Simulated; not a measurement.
**Slab bands of 3 layers of Au on Cu(111)**

Wanted: the bands of 3 layers of Au on Cu(111), and its levels against the vacuum.

Program: an electronic-structure code. Level of theory: plane-wave DFT, PBE, built-in PAW, in the first sound run; inputs show where later runs differ. Results are calculated unless marked as measured.

**1. The starting structure**

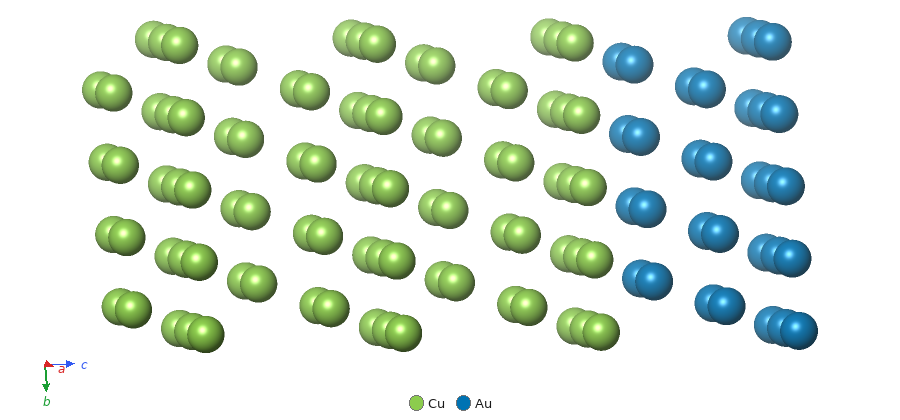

The cell as given, from the side, with the c axis across the page (copper green, gold blue). 2×4×1 cells are drawn. Some periodic images of atoms are drawn too.

The cell holds 11 atoms: 8 Cu and 3 Au. Cell: a = 2.553 Å, b = 2.553 Å, c = 38.842 Å, α = 90.0°, β = 90.0°, γ = 60.0°. Vacuum lies along c.

**2. Relaxation**

The structure is relaxed first, because levels and dipoles at a surface follow the positions of the outer atoms.

input.yaml

```yaml
crystal:
  lattice:
    - [2.5526554801, 0.0, 0.0]
    - [1.27632774, 2.2106644929, 0.0]
    - [0.0, 0.0, 38.8423447177]
  atoms:
    - { symbol: Cu, position: [0.6666666667, 0.6666666667, 0.2317058886] }
    - { symbol: Cu, position: [0.0, 0.0, 0.2853647109] }
    - { symbol: Cu, position: [0.3333333333, 0.3333333333, 0.3390235332] }
    - { symbol: Cu, position: [0.6666666667, 0.6666666667, 0.3926823555] }
    - { symbol: Cu, position: [0.0, 0.0, 0.4463411777] }
    - { symbol: Cu, position: [0.3333333333, 0.3333333333, 0.5] }
    - { symbol: Cu, position: [0.6666666667, 0.6666666667, 0.5536588223] }
    - { symbol: Cu, position: [0.0, 0.0, 0.6073176445] }
    - { symbol: Au, position: [0.3333333333, 0.3333333333, 0.6609764668] }
    - { symbol: Au, position: [0.6666666667, 0.6666666667, 0.7146352891] }
    - { symbol: Au, position: [0.0, 0.0, 0.7682941114] }
kpoints:
  mp_grid: { grid: [18, 18, 1] }
hamiltonian:
  xc: pbe
scf:
  occupations: { method: fermi_dirac, width: 0.1 }
  convergence: { dr2_threshold: 1.0e-08 }
efield:
  axis: 3
  dipole_correction: true
  ramp_position: 0.97
  ramp_width: 0.06
relax:
  f_tol: 0.01
  max_steps: 60
  constraints: [{ sites: [2, 3, 4, 5] }]
output:
  write_potential: true
  write_density: true
  volumetric_format: npy
```

Started as:

```console
> dft run input.yaml --threads 8 --pin off --max-ram 12288MiB --backend cpu --events-out ev --progress --plain --runs-dir out
```

Numbers of over 12 decimals in the logs are rounded to 6 here.

Log:

```text
Engine: dft, aarch64-unknown-linux-gnu
Pseudopotentials: kind: paw
Pseudopotential: Cu, paw, valence charge 19, recommended cutoff 420 eV (normal), Cu.paw
Pseudopotential: Au, paw, valence charge 19, recommended cutoff 420 eV (normal), Au.paw
Functional definition: PBE
  parameter kappa = 0.804
  parameter beta = 0.066725
  exchange = pbe_x(kappa = kappa, mu = beta*pi^2/3)
  correlation = pbe_c(beta = beta)
Crystal: 11 atoms, lattice volume = 219.190 Å³
Basis set: ecut = 420 eV, 4383 PW (Γ), exchange–correlation on 36×36×540 points (8 copies of the dense FFT grid, shifted against one another)
Bands: 126, of which v1, the nominal top of the filled ones, is band 105 counted from 1 (104 counted from 0)
Symmetry: 6 space group operations
Space group: P3m1 (ITA 156), of the structure as read, at distance tolerance 6.0e-5 Å
k-points: 37 of 324 (time reversal used)
Non-local potential: Cu, projectors of the file, l = 0: 3, l = 1: 2, l = 2: 3, l = 3: 1
Non-local potential: Au, projectors of the file, l = 0: 3, l = 1: 2, l = 2: 2, l = 3: 1
PAW form: soft (Blöchl's): semilocal exchange-correlation on the pseudo side does not see the compensation charge
PAW one-centre angular grid: Cu, 590 points (default); XC on 64 Gauss nodes
PAW one-centre angular grid: Au, 590 points (default); XC on 64 Gauss nodes
Initial density: superposition of atomic densities (neutral atoms: chi_scale 0, normalization atom), corrected by the library's trained network
Initial wavefunctions: pseudopotential atomic-orbital guess
Functional: x = pbe(κ = 0.804, μ = 0.219515), c = pbe(β = 0.066725)
SCF iter   1: F=—  HF=-92443.116288 eV  |F-HF|=—  |Δ(HF+E_count)|=         —  Δρ=4.21e-3  dr2=1.71e0  ethr=1.77e-3  p=0.025 e·Å  D=2.08e-2 V/Å  ΔV_dip=-0.81 eV  dr2_dipole=9.70e-1  V_vac-E_F(+/−)=3.95/4.76 eV  ⟨swp⟩=6.9  Hψ=18887  notcnv=0  defer=296
efield: sawtooth ramp at fractional position 0.9700 (set: `efield.ramp_position`, or a place that a band, a saddle search or an elastic batch's reference lends), width 0.0600; the density the first Hamiltonian is built on has a dipole p = 0.025 e·Å; the dipole correction subtracts the counter field D = 2.08e-2 V/Å, which shifts the + side's vacuum level by -0.81 eV against the − side's; the planar-averaged density in the ramp window peaks in size at 6.9e-5 e/Å³
preconditioner: auto → LDOS  [metal: Δε(μ)=0.029 eV  Ē_g=10.466 eV  σ=0.100 eV  W_gap=0.07  n_scr=32 (ndim 8)  ℏωp=27.6 eV  f_vac=0.389  D(μ)=3.46/eV (n_scr^D=20)  β→1.0]
SCF iter   2: F=—  HF=-92443.086336 eV  |F-HF|=—  |Δ(HF+E_count)|=   3.00e-2  Δρ=3.06e-3  dr2=3.38e-2  ethr=8.20e-4  p=-0.001 e·Å  D=-9.37e-4 V/Å  ΔV_dip=0.04 eV  dr2_dipole=1.81e-4  V_vac-E_F(+/−)=4.88/4.84 eV  ⟨swp⟩=2.3  Hψ=5674  notcnv=0  defer=332
SCF iter   3: F=—  HF=-92443.090632 eV  |F-HF|=—  |Δ(HF+E_count)|=   4.30e-3  Δρ=4.39e-3  dr2=3.10e-2  ethr=1.62e-5  p=-0.001 e·Å  D=-8.07e-4 V/Å  ΔV_dip=0.03 eV  dr2_dipole=3.01e-3  V_vac-E_F(+/−)=4.81/4.78 eV  ⟨swp⟩=2.7  Hψ=9310  notcnv=0  defer=332
SCF iter   4: F=—  HF=-92443.088113 eV  |F-HF|=—  |Δ(HF+E_count)|=   2.52e-3  Δρ=3.27e-3  dr2=1.58e-2  ethr=1.48e-5  p=-0.001 e·Å  D=-7.54e-4 V/Å  ΔV_dip=0.03 eV  dr2_dipole=7.72e-5  V_vac-E_F(+/−)=4.86/4.83 eV  ⟨swp⟩=2.4  Hψ=8361  notcnv=0  defer=332
SCF iter   5: F=—  HF=-92443.085447 eV  |F-HF|=—  |Δ(HF+E_count)|=   2.67e-3  Δρ=7.38e-4  dr2=8.97e-4  ethr=7.56e-6  p=-0.002 e·Å  D=-1.43e-3 V/Å  ΔV_dip=0.06 eV  dr2_dipole=3.12e-5  V_vac-E_F(+/−)=4.88/4.82 eV  ⟨swp⟩=2.1  Hψ=6401  notcnv=0  defer=323
SCF iter   6: F=—  HF=-92443.085191 eV  |F-HF|=—  |Δ(HF+E_count)|=   2.56e-4  Δρ=2.75e-4  dr2=1.12e-4  ethr=4.29e-7  p=-0.002 e·Å  D=-1.62e-3 V/Å  ΔV_dip=0.06 eV  dr2_dipole=6.14e-6  V_vac-E_F(+/−)=4.89/4.82 eV  ⟨swp⟩=2.4  Hψ=7781  notcnv=0  defer=323
SCF iter   7: F=—  HF=-92443.085176 eV  |F-HF|=—  |Δ(HF+E_count)|=   1.54e-5  Δρ=3.77e-5  dr2=1.60e-5  ethr=5.37e-8  p=-0.002 e·Å  D=-1.68e-3 V/Å  ΔV_dip=0.07 eV  dr2_dipole=5.42e-6  V_vac-E_F(+/−)=4.89/4.82 eV  ⟨swp⟩=2.2  Hψ=7790  notcnv=0  defer=323
SCF iter   8: F=—  HF=-92443.085045 eV  |F-HF|=—  |Δ(HF+E_count)|=   1.30e-4  Δρ=5.31e-5  dr2=1.38e-5  ethr=7.68e-9  p=-0.002 e·Å  D=-1.74e-3 V/Å  ΔV_dip=0.07 eV  dr2_dipole=3.80e-6  V_vac-E_F(+/−)=4.89/4.82 eV  ⟨swp⟩=2.2  Hψ=7361  notcnv=0  defer=313
SCF iter   9: F=—  HF=-92443.085045 eV  |F-HF|=—  |Δ(HF+E_count)|=   4.76e-7  Δρ=4.00e-5  dr2=7.51e-6  ethr=6.59e-9  p=-0.002 e·Å  D=-1.76e-3 V/Å  ΔV_dip=0.07 eV  dr2_dipole=1.24e-6  V_vac-E_F(+/−)=4.89/4.82 eV  ⟨swp⟩=1.2  Hψ=4377  notcnv=0  defer=313
SCF iter  10: F=—  HF=-92443.085045 eV  |F-HF|=—  |Δ(HF+E_count)|=   3.92e-8  Δρ=1.90e-5  dr2=1.13e-6  ethr=3.59e-9  p=-0.002 e·Å  D=-1.76e-3 V/Å  ΔV_dip=0.07 eV  dr2_dipole=1.66e-7  V_vac-E_F(+/−)=4.89/4.82 eV  ⟨swp⟩=1.2  Hψ=4371  notcnv=0  defer=313
SCF iter  11: F=—  HF=-92443.085045 eV  |F-HF|=—  |Δ(HF+E_count)|=   2.01e-7  Δρ=4.92e-6  dr2=4.66e-8  ethr=5.40e-10  p=-0.002 e·Å  D=-1.76e-3 V/Å  ΔV_dip=0.07 eV  dr2_dipole=4.86e-9  V_vac-E_F(+/−)=4.89/4.82 eV  ⟨swp⟩=2.1  Hψ=6126  notcnv=0  defer=313
SCF iter  12: F=—  HF=-92443.085045 eV  |F-HF|=—  |Δ(HF+E_count)|=   1.57e-7  Δρ=2.22e-6  dr2=1.55e-8  ethr=4.78e-12  p=-0.002 e·Å  D=-1.75e-3 V/Å  ΔV_dip=0.07 eV  dr2_dipole=2.26e-11  V_vac-E_F(+/−)=4.89/4.82 eV  ⟨swp⟩=11.2  Hψ=35811  notcnv=0
SCF iter  13: F=-92443.085045 eV  HF=-92443.085045 eV  |F-HF|=1.60e-8  |Δ(HF+E_count)|=   1.19e-8  Δρ=1.24e-6  dr2=3.33e-9  ethr=4.78e-12  p=-0.002 e·Å  D=-1.75e-3 V/Å  ΔV_dip=0.07 eV  dr2_dipole=3.69e-10  V_vac-E_F(+/−)=4.89/4.82 eV  ⟨swp⟩=10.2  Hψ=32372  notcnv=0
SCF 1 converged in 13 iterations: F = -92443.085045 eV  dr2 = 3.33e-9
  greatest PAW one-centre occupation: 1.000 electrons in one spin orbital (limit 2), on the Cu atom at site 0 (counted from 0), in its partial waves of l = 0
relax step   1: F+E_penalty+E_count = -92443.08504520 eV  Δ(F+E_penalty+E_count) = +0.000e0 eV  max|allowed force component| = 6.771e0 eV/Å  Δτ_max = 0.0000 Å  (13 SCF iters, accepted)
Initial density: handed on by an earlier stage of this run
Initial wavefunctions: those handed on with the density
iter 1 solved again at ethr=3.17e-4 eV; its pass at ethr=3.10e-3 eV (dr2=6.62e-1 eV) is discarded
SCF iter   1: F=—  HF=-92444.642632 eV  |F-HF|=—  |Δ(HF+E_count)|=         —  Δρ=8.34e-3  dr2=6.97e-1  ethr=3.17e-4  p=-0.002 e·Å  D=-1.76e-3 V/Å  ΔV_dip=0.07 eV  dr2_dipole=3.96e-1  V_vac-E_F(+/−)=4.92/4.86 eV  ⟨swp⟩=1.5  Hψ=19827  notcnv=0  defer=314
[...]
preconditioner: auto → LDOS  [metal: Δε(μ)=0.050 eV  Ē_g=9.887 eV  σ=0.100 eV  W_gap=0.12  n_scr=32 (ndim 8)  ℏωp=27.6 eV  f_vac=0.315  D(μ)=3.32/eV (n_scr^D=20)  β→1.0]
SCF iter   2: F=—  HF=-92447.029491 eV  |F-HF|=—  |Δ(HF+E_count)|=   9.64e-3  Δρ=2.51e-3  dr2=6.93e-2  ethr=8.51e-6  p=-0.017 e·Å  D=-1.42e-2 V/Å  ΔV_dip=0.55 eV  dr2_dipole=2.74e-6  V_vac-E_F(+/−)=5.36/4.81 eV  ⟨swp⟩=3.0  Hψ=9937  notcnv=0  defer=399  recentre
SCF iter   3: F=—  HF=-92447.017510 eV  |F-HF|=—  |Δ(HF+E_count)|=   1.20e-2  Δρ=9.39e-4  dr2=2.73e-3  ethr=8.51e-6  p=-0.012 e·Å  D=-1.00e-2 V/Å  ΔV_dip=0.39 eV  dr2_dipole=7.91e-7  V_vac-E_F(+/−)=5.20/4.81 eV  ⟨swp⟩=3.0  Hψ=8725  notcnv=0  defer=399
SCF iter   4: F=—  HF=-92447.016987 eV  |F-HF|=—  |Δ(HF+E_count)|=   5.23e-4  Δρ=2.22e-4  dr2=7.16e-5  ethr=1.31e-6  p=-0.013 e·Å  D=-1.08e-2 V/Å  ΔV_dip=0.42 eV  dr2_dipole=1.98e-6  V_vac-E_F(+/−)=5.22/4.81 eV  ⟨swp⟩=2.6  Hψ=6619  notcnv=0  defer=399
SCF iter   5: F=—  HF=-92447.016989 eV  |F-HF|=—  |Δ(HF+E_count)|=   1.76e-6  Δρ=1.42e-4  dr2=3.14e-5  ethr=3.43e-8  p=-0.013 e·Å  D=-1.06e-2 V/Å  ΔV_dip=0.41 eV  dr2_dipole=2.05e-6  V_vac-E_F(+/−)=5.22/4.81 eV  ⟨swp⟩=3.0  Hψ=9631  notcnv=0  defer=399
SCF iter   6: F=—  HF=-92447.016972 eV  |F-HF|=—  |Δ(HF+E_count)|=   1.63e-5  Δρ=3.93e-5  dr2=3.05e-6  ethr=1.50e-8  p=-0.013 e·Å  D=-1.06e-2 V/Å  ΔV_dip=0.41 eV  dr2_dipole=5.47e-8  V_vac-E_F(+/−)=5.22/4.81 eV  ⟨swp⟩=2.1  Hψ=7888  notcnv=0  defer=399
SCF iter   7: F=—  HF=-92447.016845 eV  |F-HF|=—  |Δ(HF+E_count)|=   1.27e-4  Δρ=1.00e-5  dr2=1.48e-7  ethr=1.46e-9  p=-0.013 e·Å  D=-1.06e-2 V/Å  ΔV_dip=0.41 eV  dr2_dipole=2.99e-8  V_vac-E_F(+/−)=5.22/4.81 eV  ⟨swp⟩=2.3  Hψ=6827  notcnv=0  defer=399
SCF iter   8: F=—  HF=-92447.016845 eV  |F-HF|=—  |Δ(HF+E_count)|=   1.69e-7  Δρ=5.44e-6  dr2=4.70e-8  ethr=7.06e-11  p=-0.013 e·Å  D=-1.06e-2 V/Å  ΔV_dip=0.41 eV  dr2_dipole=9.23e-9  V_vac-E_F(+/−)=5.22/4.81 eV  ⟨swp⟩=2.1  Hψ=6921  notcnv=0  defer=399
SCF iter   9: F=—  HF=-92447.016845 eV  |F-HF|=—  |Δ(HF+E_count)|=   3.37e-8  Δρ=2.24e-6  dr2=1.04e-8  ethr=2.25e-11  p=-0.013 e·Å  D=-1.06e-2 V/Å  ΔV_dip=0.41 eV  dr2_dipole=3.26e-9  V_vac-E_F(+/−)=5.22/4.81 eV  ⟨swp⟩=2.1  Hψ=6688  notcnv=0  defer=399
SCF iter  10: F=-92447.016845 eV  HF=-92447.016845 eV  |F-HF|=2.34e-9  |Δ(HF+E_count)|=   1.07e-8  Δρ=1.04e-6  dr2=2.58e-9  ethr=4.78e-12  p=-0.013 e·Å  D=-1.06e-2 V/Å  ΔV_dip=0.41 eV  dr2_dipole=3.91e-10  V_vac-E_F(+/−)=5.22/4.81 eV  ⟨swp⟩=9.3  Hψ=30379  notcnv=0
WARN: efield: at this solve's end the planar-averaged density reaches 3.80e-5 e/Å³ inside the ramp window [0.9443, 0.0557] (bound 1e-5 e/Å³), and -3.76e-5 e/Å³ on another of its planes; by the running means of the window's planes the mean density over a ramp is at most 3.73e-5 e/Å³, which is held to the bound (the quickstart, § The vacuum guard, A window that rings); the window's nearer edge stands 3.93 Å from this s [...]
SCF 17 converged in 10 iterations: F = -92447.016845 eV  dr2 = 2.58e-9
relax step  17: F+E_penalty+E_count = -92447.01684501 eV  Δ(F+E_penalty+E_count) = -3.655e-3 eV  max|allowed force component| = 6.368e-3 eV/Å  Δτ_max = 0.0388 Å  (10 SCF iters, accepted)
NSCF: frozen V_eff on 37 k-points
the band table was solved once a step of the walk had ended and its energy, with any forces and stress, was formed, with the checks that follow a solve (22620 applications of the Hamiltonian). They found nothing against the state; the energy, forces and stress were not computed again (output.eigenvalues in the input reference)
WARN: The output density's exchange-correlation potential varies sharply where the density is thin. Do not read a vacuum level from v_tot or v_xc, or from such a field of the output density. On a cell that repeats whose density bears no net charge and no dipole along the vacuum's axis use v_es (v_loc + v_h of the components); under efield.dipole_correction with no amplitude use v_es + v_field, which holds any externa [...]
SCF converged after 10 iterations
Free energy (F): -92447.016845 eV
Harris-Foulkes:  -92447.016845 eV  (|F-HF|=2.34e-9)
Internal energy: -92446.907092 eV  (E = F + TS)
E sigma→0 (E₀):  -92446.961969 eV
Entropy (-TS):   -0.109753 eV (-9.978 meV/atom)
Fermi energy:    10.369197 eV
Dipole field:    D = -0.010670 V/Å  (p = -0.012925 e·Å, saw-weighted, corrected)
Work function:   Φ+ = 5.2195 eV   Φ− = 4.8054 eV
Levels:          The Fermi level and band energies are counted from a zero that moves with the ramp; work functions are not
Vacuum region:   at the solve's end the planar-averaged density reaches 3.80e-5 e/Å³ inside the ramp window [0.9443, 0.0557] (bound 1e-5 e/Å³), and -3.76e-5 e/Å³ on another of its planes; by the running means of the window's planes the mean density over a ramp is at most 3.73e-5 e/Å³, which is held to the bound (the quickstart, § The vacuum guard, A window that rings)
--- Per-component energies (eV) ---
  E_band       = -5058.412394
  E_kinetic    = 4226.122154
  E_local      = -624015.581559  (includes V_loc(G=0)·N_el)
  E_nonlocal   = 3342.108088
  E_hartree    = 308924.589871
  E_xc         = -1404.327992
  E_vxc        = -1755.377664  (∫ρ·V_xc dr)
  E_paw        = -42426.423096  (= ΣΔE_a)
  E_vpaw       = -4705.849687  (= ΣTr[D̂ρ^β])
  E_aug_tail   = 0.006646  (compensation charges beyond the density's cutoff)
  E_efield     = 0.000069  (sawtooth field / dipole correction)
  E_vefield    = 0.984255  (∫n·V_field dr)
  E_ewald      = 258906.598727
  E_smearing   = -0.109753  (= −TS)
  E_closure    = -0.000000  (closes the sum)
  Σ components = -92447.016845   (vs F -92447.016845, Δ=0.00e0)
--- Forces (eV/Å), atoms counted from 1 ---
  atom   1  Cu    -0.00000000    -0.00000000    -0.00031046
  atom   2  Cu    -0.00000000    -0.00000000     0.00056465
  atom   3  Cu    -0.00000000     0.00000000    -0.06506145
  atom   4  Cu     0.00000000     0.00000000    -0.01637673
  atom   5  Cu    -0.00000000    -0.00000000     0.00853672
  atom   6  Cu     0.00000000    -0.00000000     0.08064807
  atom   7  Cu     0.00000000     0.00000000    -0.00636843
  atom   8  Cu     0.00000000     0.00000000    -0.00516275
  atom   9  Au     0.00000000     0.00000000     0.00374337
  atom  10  Au    -0.00000000     0.00000000    -0.00027475
  atom  11  Au    -0.00000000    -0.00000000     0.00008060
  max |Σ_I F_I| component: 1.88e-5 eV/Å
--- Band table (eV; the first three rows and the last of 37) ---
  k-point 0: bands = [... 101 lower, 8.5876, 8.5876, 8.7055, 8.7055, 8.7705, 8.7705, 8.7734, 8.7734, ... 17 higher]
  k-point 1: bands = [... 101 lower, 8.5131, 8.5893, 8.6045, 8.7078, 8.7268, 8.7440, 8.7749, 9.0475, ... 17 higher]
  k-point 2: bands = [... 101 lower, 8.4492, 8.5937, 8.6685, 8.6712, 8.7137, 8.7793, 9.0147, 9.5838, ... 17 higher]
  k-point 36: bands = [... 101 lower, 13.6785, 13.8253, 13.8293, 13.8767, 14.1076, 14.4755, 14.7447, 15.3000, ... 17 higher]
--- Relaxed structure (17 steps of the walk, 17 accepted, 0 SCFs on fresh bases) ---
  F+E_penalty+E_count = -92447.01684501 eV   max|allowed force component| = 6.368e-3 eV/Å
  atoms:
    - { symbol: Cu, position: [0.666667, 0.666667, 0.231423] }
    - { symbol: Cu, position: [-2.952854307974294e-19, 4.429281461980731e-19, 0.285103] }
    - { symbol: Cu, position: [0.333333, 0.333333, 0.3390235332] }
    - { symbol: Cu, position: [0.666667, 0.666667, 0.392682] }
    - { symbol: Cu, position: [0.0, 0.0, 0.4463411777] }
    - { symbol: Cu, position: [0.333333, 0.333333, 0.500000] }
    - { symbol: Cu, position: [0.666667, 0.666667, 0.554138] }
    - { symbol: Cu, position: [4.0353939468052367e-19, -6.053090920233758e-19, 0.607676] }
    - { symbol: Au, position: [0.333333, 0.333333, 0.671214] }
    - { symbol: Au, position: [0.666667, 0.666667, 0.754207] }
    - { symbol: Au, position: [8.432048776543688e-17, -1.2648073164870586e-16, 0.843163] }
```

Wall time 9.4 min (8 threads of Arm Neoverse N1, shared host); peak memory 1.9 GiB.

The steps of the relaxation:

```csv
step,energy less that of the first step (eV),largest force component (eV/Å)
1,0.0000,6.7713
2,-1.5182,3.7022
3,-2.3811,2.2327
4,-2.8751,1.4143
5,-3.1619,0.9374
6,-3.3594,0.7431
7,-3.5163,0.5816
8,-3.6321,0.3942
9,-3.7279,0.3059
10,-3.7951,0.2030
11,-3.8484,0.1611
12,-3.8854,0.1074
13,-3.9092,0.0792
14,-3.9237,0.0393
15,-3.9267,0.0773
16,-3.9281,0.1194
17,-3.9318,0.0064
```

The run keeps the 6 symmetry operations that it works with, so distortions that break them were not tested.

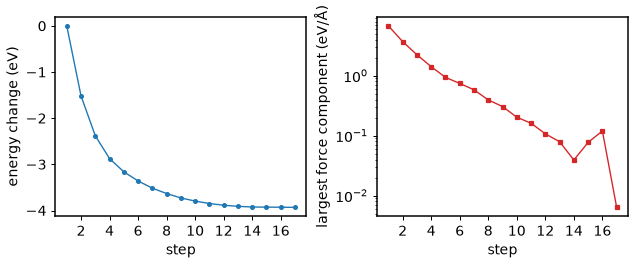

Energy and largest force along the relaxation.

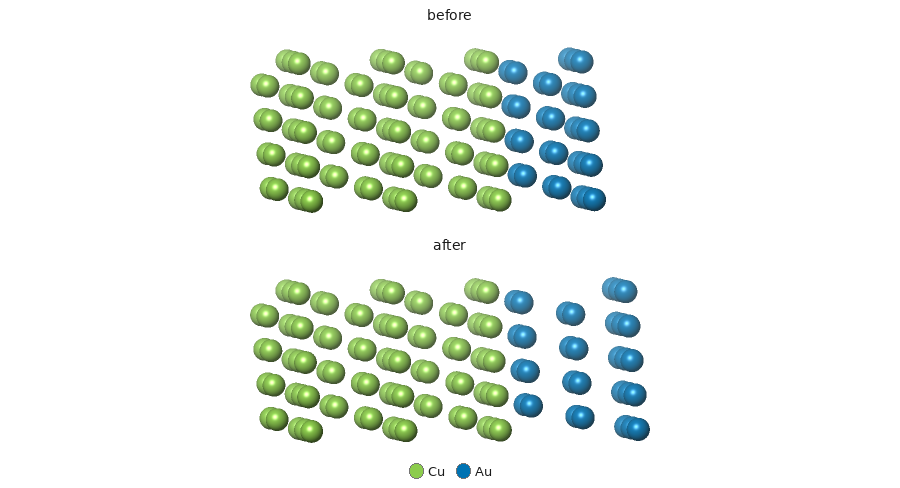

The structure before and after the relaxation, drawn at the same scale.

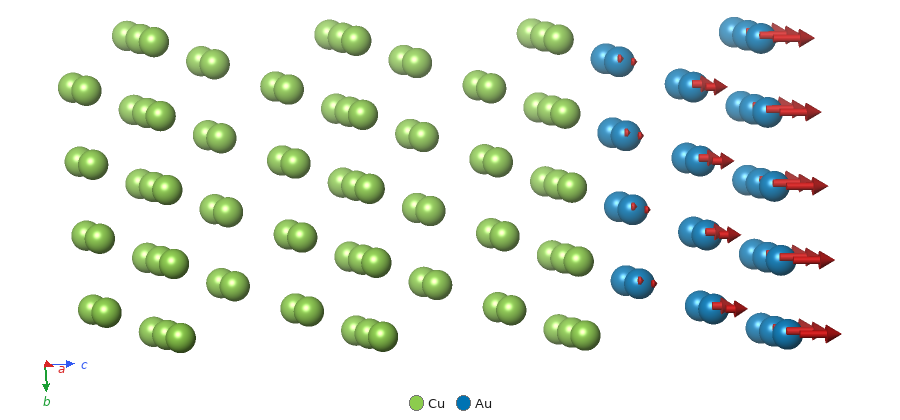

Displacements in the relaxation, scaled; the longest in the cell stands for 2.91 Å. 2×4×1 cells are drawn. Some periodic images of atoms are drawn too.

The atoms that moved most (Å):

```csv
atom,dx,dy,dz,length
Au11,0.000,0.000,2.908,2.908
Au10,0.000,0.000,1.537,1.537
Au9,0.000,0.000,0.398,0.398
Cu7,0.000,0.000,0.019,0.019
Cu8,0.000,0.000,0.014,0.014
Cu1,0.000,0.000,-0.011,0.011
Cu2,0.000,0.000,-0.010,0.010
```

The relaxed structure:

```cif
data_structure
_symmetry_space_group_name_H-M 'P 1'
_symmetry_Int_Tables_number 1
_cell_length_a 2.5527
_cell_length_b 2.5527
_cell_length_c 38.8423
_cell_angle_alpha 90.000
_cell_angle_beta 90.000
_cell_angle_gamma 60.000
_cell_volume 219.19
loop_
_atom_site_label
_atom_site_type_symbol
_atom_site_fract_x
_atom_site_fract_y
_atom_site_fract_z
_atom_site_occupancy
Cu1 Cu 0.66667 0.66667 0.23142 1
Cu2 Cu 0.00000 0.00000 0.28510 1
Cu3 Cu 0.33333 0.33333 0.33902 1
Cu4 Cu 0.66667 0.66667 0.39268 1
Cu5 Cu 0.00000 0.00000 0.44634 1
Cu6 Cu 0.33333 0.33333 0.50000 1
Cu7 Cu 0.66667 0.66667 0.55414 1
Cu8 Cu 0.00000 0.00000 0.60768 1
Au9 Au 0.33333 0.33333 0.67121 1
Au10 Au 0.66667 0.66667 0.75421 1
Au11 Au 0.00000 0.00000 0.84316 1
```

Numbers from this step:

| Quantity | Value |
| --- | --- |
| energy at zero smearing | -92446.9620 eV |
| work function, upper face | 5.220 eV |
| work function, lower face | 4.805 eV |
| dipole along the normal | -0.01293 e·Å |
| step between the vacuum levels | 0.4141 eV |

The relaxation took 17 steps and lowered the energy by 3.9 eV; the largest force on the free atoms ends at 0.0064 eV/Å.

The work function of the upper face is 5.22 eV.

(Continued in part 2 of 3.)

[Logs are printed without paths, hosts, clocks, repeated set-up lines and the standing remarks that a program may print on its own settings, such as how far it seeks lower states.]

[Hosts, paths, dates, database ids (printed as entryN), source tags and the programs' standing remarks are cut or masked in the printed files.]

[Maps of the electrostatic potential energy from the program leave out the sawtooth potential of an applied field or a dipole correction, so their vacuum need not be flat; planar profiles and work functions include it.]
